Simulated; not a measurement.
# Geometry relaxation of CH$_{6}$NOSi (charge +1)

CH$_{6}$NOSi, charge +1, computed with RKS PBE0/def2-SVP.

It belongs to a series of runs on one base structure; here: end point B relaxed. Figures and captions count atoms from 1; the log counts them from 0 in places.

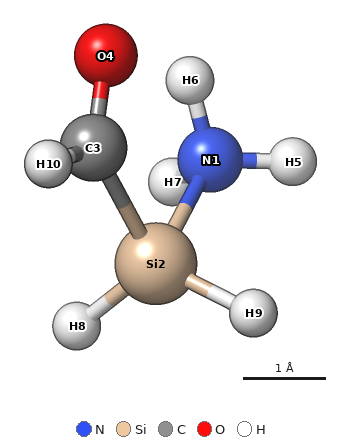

*The starting structure (ball-and-stick view, seen at a tilt; atoms are numbered from 1 in the order of the input).*

**Input file**
```yaml
crystal:
  periodic: [false, false, false]
  atoms:
    - { symbol: "N", position_ang: [-0.92243, 0.77063, 0.33168] }
    - { symbol: Si, position_ang: [0.00888, -0.88451, 0.47522] }
    - { symbol: C, position_ang: [-1.5916, -1.86107, -0.04905] }
    - { symbol: O, position_ang: [-2.57926, -1.20919, -0.2833] }
    - { symbol: H, position_ang: [-0.93705, 1.34333, 1.17799] }
    - { symbol: H, position_ang: [-1.88635, 0.70598, -0.0024] }
    - { symbol: H, position_ang: [-0.37699, 1.29491, -0.39373] }
    - { symbol: H, position_ang: [1.02963, -0.80765, -0.55485] }
    - { symbol: H, position_ang: [0.33897, -0.98251, 1.88603] }
    - { symbol: H, position_ang: [-1.61378, -2.95676, -0.13388] }
total_charge: 1
basis:
  gaussian: { orbitals: def2-SVP }
hamiltonian:
  xc: pbe0
relax:
  f_tol: 0.015
  max_steps: 40
```

Command:
```bash
dft run input.yaml --threads 1 --pin off --max-ram 2048MiB --backend cpu --events-out ev --progress --plain --runs-dir out
```

**What the program printed**
```
The last accepted step is kept in [file] (removed where the run ends without a failure and the disk answers)
Engine: dft, aarch64-unknown-linux-gnu
Functional definition: PBE0
  parameter a = 0.25
  parameter kappa = 0.804
  parameter beta = 0.06672455060314922
  exchange = (1 - a)*pbe_x(kappa = kappa, mu = beta*pi^2/3) + a*exact_x
  correlation = pbe_c(beta = beta)
963 factors; integrals over basis functions are off by at most 5.0e-4 eV
mean field evaluation 1: about -12515.4386 eV, gradient 7.8e1 eV
mean field evaluation 2: about -12458.6596 eV, gradient 1.6e2 eV
mean field evaluation 4: about -12527.4670 eV, gradient 1.1e1 eV
mean field evaluation 8: about -12527.7367 eV, gradient 2.9e-1 eV
mean field evaluation 16: about -12527.7369 eV, gradient 1.0e-5 eV
mean field -12527.73686810 eV, -460.3858382976 hartree, gradient 1.0e-5 eV, S^2 0.000000; 0 other end points of the search recorded, 0 dependent functions left out
the calculation of the forces begins
reference -12527.73689209 eV, -460.3858391794 hartree; 20, 20 occupied and 70, 70 virtual orbitals, 963 factors
relax step   1: F+E_penalty+E_count = -12527.73686810 eV  Δ(F+E_penalty+E_count) = +0.000e0 eV  max|allowed force component| = 1.863e0 eV/Å  Δτ_max = 0.0000 Å  (26 SCF iters, accepted)
these checks for a lower state are left out or cut short: starts, cluster_reference, orbital_swaps, neighbouring_geometries, increment
963 factors; integrals over basis functions are off by at most 5.2e-4 eV
mean field -12527.89819582 eV, -460.3917669820 hartree, gradient 7.4e-6 eV, S^2 0.000000; 0 other end points of the search recorded, 0 dependent functions left out
the calculation of the forces begins
reference -12527.89822031 eV, -460.3917678821 hartree; 20, 20 occupied and 70, 70 virtual orbitals, 963 factors
relax step   2: F+E_penalty+E_count = -12527.89819582 eV  Δ(F+E_penalty+E_count) = -1.613e-1 eV  max|allowed force component| = 3.973e-1 eV/Å  Δτ_max = 0.1303 Å  (30 SCF iters, accepted)
these checks for a lower state are left out or cut short: starts, cluster_reference, orbital_swaps, neighbouring_geometries, increment
963 factors; integrals over basis functions are off by at most 5.2e-4 eV
mean field -12527.92482820 eV, -460.3927457037 hartree, gradient 8.4e-6 eV, S^2 0.000000; 0 other end points of the search recorded, 0 dependent functions left out
the calculation of the forces begins
reference -12527.92485263 eV, -460.3927466018 hartree; 20, 20 occupied and 70, 70 virtual orbitals, 963 factors
relax step   3: F+E_penalty+E_count = -12527.92482820 eV  Δ(F+E_penalty+E_count) = -2.663e-2 eV  max|allowed force component| = 1.309e-1 eV/Å  Δτ_max = 0.0615 Å  (30 SCF iters, accepted)
these checks for a lower state are left out or cut short: starts, cluster_reference, orbital_swaps, neighbouring_geometries, increment
963 factors; integrals over basis functions are off by at most 5.3e-4 eV
mean field evaluation 32: about -12527.8984 eV, gradient 1.2e-1 eV
mean field -12527.91470077 eV, -460.3923735277 hartree, gradient 1.0e-5 eV, S^2 0.000000; 0 other end points of the search recorded, 0 dependent functions left out
the calculation of the forces begins
reference -12527.91472510 eV, -460.3923744217 hartree; 20, 20 occupied and 70, 70 virtual orbitals, 963 factors
relax step   4: F+E_penalty+E_count = -12527.91470077 eV  Δ(F+E_penalty+E_count) = +1.013e-2 eV  max|allowed force component| = 6.310e-1 eV/Å  Δτ_max = 0.0843 Å  (31 SCF iters, rejected (line search))
these checks for a lower state are left out or cut short: starts, cluster_reference, orbital_swaps, neighbouring_geometries, increment
963 factors; integrals over basis functions are off by at most 5.2e-4 eV
mean field -12527.93272239 eV, -460.3930358102 hartree, gradient 1.2e-5 eV, S^2 0.000000; 0 other end points of the search recorded, 0 dependent functions left out
the calculation of the forces begins
reference -12527.93274679 eV, -460.3930367068 hartree; 20, 20 occupied and 70, 70 virtual orbitals, 963 factors
relax step   5: F+E_penalty+E_count = -12527.93272239 eV  Δ(F+E_penalty+E_count) = -7.894e-3 eV  max|allowed force component| = 7.774e-2 eV/Å  Δτ_max = 0.0421 Å  (30 SCF iters, accepted)
these checks for a lower state are left out or cut short: starts, cluster_reference, orbital_swaps, neighbouring_geometries, increment
963 factors; integrals over basis functions are off by at most 5.2e-4 eV
mean field -12527.93571308 eV, -460.3931457157 hartree, gradient 1.2e-5 eV, S^2 0.000000; 0 other end points of the search recorded, 0 dependent functions left out
the calculation of the forces begins
reference -12527.93573744 eV, -460.3931466109 hartree; 20, 20 occupied and 70, 70 virtual orbitals, 963 factors
relax step   6: F+E_penalty+E_count = -12527.93571308 eV  Δ(F+E_penalty+E_count) = -2.991e-3 eV  max|allowed force component| = 4.563e-2 eV/Å  Δτ_max = 0.0430 Å  (29 SCF iters, accepted)
these checks for a lower state are left out or cut short: starts, cluster_reference, orbital_swaps, neighbouring_geometries, increment
963 factors; integrals over basis functions are off by at most 5.2e-4 eV
mean field -12527.93586190 eV, -460.3931511848 hartree, gradient 1.7e-5 eV, S^2 0.000000; 0 other end points of the search recorded, 0 dependent functions left out
the calculation of the forces begins
reference -12527.93588625 eV, -460.3931520799 hartree; 20, 20 occupied and 70, 70 virtual orbitals, 963 factors
relax step   7: F+E_penalty+E_count = -12527.93586190 eV  Δ(F+E_penalty+E_count) = -1.488e-4 eV  max|allowed force component| = 1.014e-2 eV/Å  Δτ_max = 0.0053 Å  (24 SCF iters, accepted)
963 factors; integrals over basis functions are off by at most 5.2e-4 eV
mean field evaluation 64: about -12527.9065 eV, gradient 2.0e0 eV
```

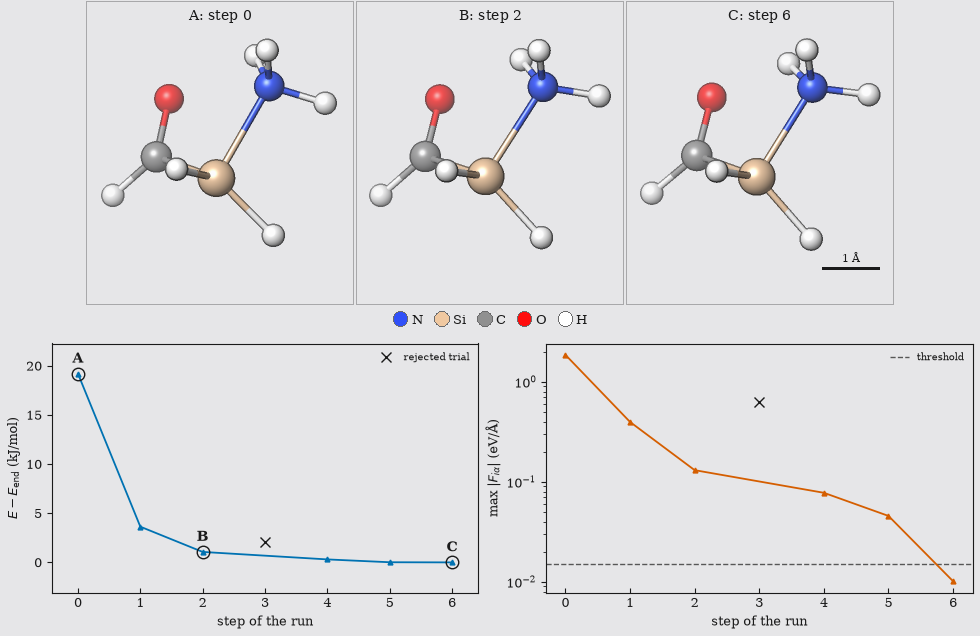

*Frames of the relaxation (ball-and-stick view, seen at a tilt) above the curves, on which the letters mark them (the first geometry is step 0 here and step 1 in the log).*

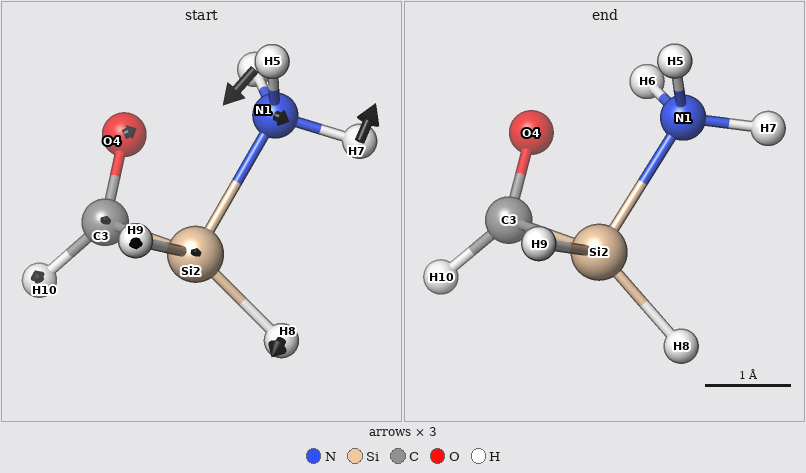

*Before (left) and after (right) the relaxation, at one scale (ball-and-stick view, seen at a tilt). The black arrows give the displacements, magnified 3 times.*

The energy falls by 19.2 kJ/mol in 6 geometry steps. Largest force component: 1.9 eV/Å at the start, 0.01 eV/Å at the end. The line search rejected the trial step at point 3 (counted from 0) and went back. The atom that moves furthest after the best rigid fit is H6 (0.19 Å). By element the largest moves are H 0.19 Å, N 0.07 Å, O 0.06 Å, C 0.03 Å, Si 0.03 Å. Among the contacts that change: N1–H6 1.022 → 1.052 Å, Si2–H8 1.452 → 1.480 Å, N1–H7 1.048 → 1.027 Å, N1–Si2 1.905 → 1.884 Å. Among the angles that change: Si2–N1–H6 115.5° → 102.0°, Si2–N1–H7 103.4° → 115.2°, H8–Si2–H9 122.2° → 116.3°. (Atoms are counted from 1 in the order of the input.)

```
mean field -12527.93586190 eV, -460.3931511848 hartree, gradient 1.7e-5 eV, S^2 0.000000; 1 other end points of the search recorded, 0 dependent functions left out
the calculation of the forces begins
reference -12527.93588625 eV, -460.3931520799 hartree; 20, 20 occupied and 70, 70 virtual orbitals, 963 factors
Total energy: -12527.93588625 eV, -460.3931520799 hartree
Atom 0 at    -0.870688     0.802116     0.307912 Å, force    -0.002232    -0.004062    -0.001284 eV/Å
Atom 1 at    -0.012046    -0.867318     0.471759 Å, force     0.003257     0.001340     0.000846 eV/Å
Atom 2 at    -1.613028    -1.844327    -0.054057 Å, force     0.003923     0.010142     0.002018 eV/Å
Atom 3 at    -2.575115    -1.156520    -0.298629 Å, force    -0.002319    -0.006617    -0.001312 eV/Å
Atom 4 at    -0.945540     1.343420     1.177011 Å, force    -0.000664    -0.000296    -0.000010 eV/Å
Atom 5 at    -1.839668     0.520723     0.009867 Å, force     0.003476     0.001028     0.000853 eV/Å
Atom 6 at    -0.482152     1.425501    -0.409317 Å, force    -0.000147     0.000098     0.000425 eV/Å
Atom 7 at     1.092198    -0.863357    -0.514039 Å, force     0.000120     0.000611     0.000005 eV/Å
Atom 8 at     0.379050    -0.993235     1.893868 Å, force     0.000461     0.000686     0.000092 eV/Å
Atom 9 at    -1.662990    -2.953843    -0.130665 Å, force    -0.005877    -0.002930    -0.001634 eV/Å
Dipole moment:     0.558611     0.605327     0.196146 e Å
```

**Trajectory as extended XYZ (Å, eV, eV/Å), 7 frames, from step=1 to step=7**
```
10
Properties=species:S:1:pos:R:3:forces:R:3 step=1 energy=-12527.73687
N    -0.9224    0.7706    0.3317    1.8631   0.8661  -0.6581
Si    0.0089   -0.8845    0.4752   -1.6398   0.0691  -0.1081
C    -1.5916   -1.8611   -0.0491   -0.1638   0.0937  -0.0675
O    -2.5793   -1.2092   -0.2833    0.1558   0.0120   0.0323
H    -0.9371    1.3433    1.1780    0.0977   0.1407   0.1694
H    -1.8863    0.7060   -0.0024   -0.5508  -0.6837  -0.2176
H    -0.3770    1.2949   -0.3937   -0.6893   0.0302   0.6405
H     1.0296   -0.8076   -0.5548    0.5480   0.0518  -0.2502
H     0.3390   -0.9825    1.8860    0.3727  -0.0679   0.4848
H    -1.6138   -2.9568   -0.1339    0.0065  -0.5120  -0.0254
10
Properties=species:S:1:pos:R:3:forces:R:3 step=2 energy=-12527.89820
N    -0.8664    0.8345    0.3223    0.2125   0.0740  -0.3973
Si   -0.0508   -0.8804    0.4736   -0.2236   0.0282  -0.0897
C    -1.6169   -1.9150   -0.0648   -0.0504   0.3092   0.0351
O    -2.5987   -1.2666   -0.3269    0.0398   0.1584   0.0230
H    -0.8796    1.3956    1.1810    0.0282  -0.0047   0.0669
H    -1.8546    0.6670    0.0428   -0.0091  -0.1357  -0.0675
H    -0.4208    1.4158   -0.4151   -0.2891  -0.2359   0.3532
H     1.0397   -0.8165   -0.5166    0.1334  -0.0490  -0.0542
H     0.3507   -0.9980    1.8872    0.0503  -0.0023   0.1195
H    -1.6326   -3.0233   -0.1299    0.1082  -0.1423   0.0109
10
Properties=species:S:1:pos:R:3:forces:R:3 step=3 energy=-12527.92483
N    -0.8718    0.8172    0.3128    0.0862   0.0055  -0.0337
Si   -0.0339   -0.8812    0.4739   -0.0292   0.1309  -0.0076
C    -1.6207   -1.8794   -0.0565    0.0319   0.0398  -0.0739
O    -2.5898   -1.2117   -0.3193    0.0089   0.0746   0.0475
H    -0.9047    1.3717    1.1772    0.0147  -0.0304  -0.0058
H    -1.8548    0.6064    0.0322   -0.0106  -0.1239  -0.0379
H    -0.4604    1.4178   -0.4155   -0.0598  -0.0628   0.0801
H     1.0755   -0.8427   -0.5083   -0.0257  -0.0382   0.0071
H     0.3749   -0.9943    1.8934   -0.0241   0.0031  -0.0080
H    -1.6441   -2.9906   -0.1361    0.0078   0.0015   0.0321
10
Properties=species:S:1:pos:R:3:forces:R:3 step=4 energy=-12527.91470 accepted=F
N    -0.8742    0.8000    0.3050    0.0308   0.0140   0.1605
Si   -0.0099   -0.8755    0.4620    0.1340   0.1825  -0.1908
C    -1.6061   -1.8397   -0.0918   -0.2572  -0.2283   0.6310
O    -2.5827   -1.1545   -0.2843    0.1391  -0.0709  -0.2076
H    -0.9546    1.3321    1.1824    0.0019  -0.0641  -0.0922
H    -1.8413    0.5316   -0.0042   -0.0126  -0.0527   0.0330
H    -0.4834    1.4345   -0.3977    0.0750   0.0494  -0.0721
H     1.1118   -0.8624   -0.5114   -0.0639   0.0218   0.0614
H     0.3821   -0.9953    1.8892   -0.0819  -0.0435  -0.0741
H    -1.6716   -2.9576   -0.0955    0.0347   0.1918  -0.2490
10
Properties=species:S:1:pos:R:3:forces:R:3 step=5 energy=-12527.93272
N    -0.8699    0.8088    0.3104    0.0230   0.0671  -0.0169
Si   -0.0260   -0.8695    0.4717    0.0254  -0.0534   0.0000
C    -1.6173   -1.8616   -0.0568    0.0651   0.0030  -0.0092
O    -2.5868   -1.1885   -0.3050   -0.0264   0.0777   0.0098
H    -0.9199    1.3568    1.1773   -0.0012  -0.0053   0.0030
H    -1.8465    0.5661    0.0229   -0.0419  -0.0736  -0.0231
H    -0.4703    1.4197   -0.4130   -0.0209  -0.0123   0.0227
H     1.0827   -0.8554   -0.5102   -0.0098  -0.0056   0.0031
H     0.3712   -0.9913    1.8929   -0.0081   0.0050   0.0003
H    -1.6473   -2.9721   -0.1367   -0.0053  -0.0026   0.0102
10
Properties=species:S:1:pos:R:3:forces:R:3 step=6 energy=-12527.93571
N    -0.8708    0.8027    0.3079    0.0030  -0.0304   0.0016
Si   -0.0130   -0.8686    0.4716    0.0023   0.0148   0.0025
C    -1.6126   -1.8478   -0.0548   -0.0253   0.0456  -0.0065
O    -2.5751   -1.1597   -0.2974    0.0033   0.0016   0.0017
H    -0.9406    1.3449    1.1766   -0.0020   0.0053   0.0036
H    -1.8410    0.5247    0.0132   -0.0017  -0.0052  -0.0022
H    -0.4821    1.4231   -0.4115    0.0013   0.0089  -0.0044
H     1.0934   -0.8595   -0.5114    0.0013  -0.0066  -0.0061
H     0.3777   -0.9905    1.8939   -0.0005  -0.0059   0.0053
H    -1.6659   -2.9562   -0.1344    0.0184  -0.0283   0.0046
10
Properties=species:S:1:pos:R:3:forces:R:3 step=7 energy=-12527.93586
N    -0.8707    0.8021    0.3079   -0.0022  -0.0041  -0.0013
Si   -0.0120   -0.8673    0.4718    0.0033   0.0013   0.0008
C    -1.6130   -1.8443   -0.0541    0.0039   0.0101   0.0020
O    -2.5751   -1.1565   -0.2986   -0.0023  -0.0066  -0.0013
H    -0.9455    1.3434    1.1770   -0.0007  -0.0003   0.0000
H    -1.8397    0.5207    0.0099    0.0035   0.0010   0.0009
H    -0.4822    1.4255   -0.4093   -0.0001   0.0001   0.0004
H     1.0922   -0.8634   -0.5140    0.0001   0.0006   0.0000
H     0.3790   -0.9932    1.8939    0.0005   0.0007   0.0001
H    -1.6630   -2.9538   -0.1307   -0.0059  -0.0029  -0.0016
```

**Key numbers**

```csv
quantity,value
outcome,converged
total energy,−12527.9359 eV
mean-field energy,−12527.9359 eV
largest force (length of the vector) at the end,0.011 eV/Å
hardware,"1 thread of Arm Neoverse N1, 98 GiB of memory available, shared host"
wall time,51 s
peak memory,0.17 GiB
```
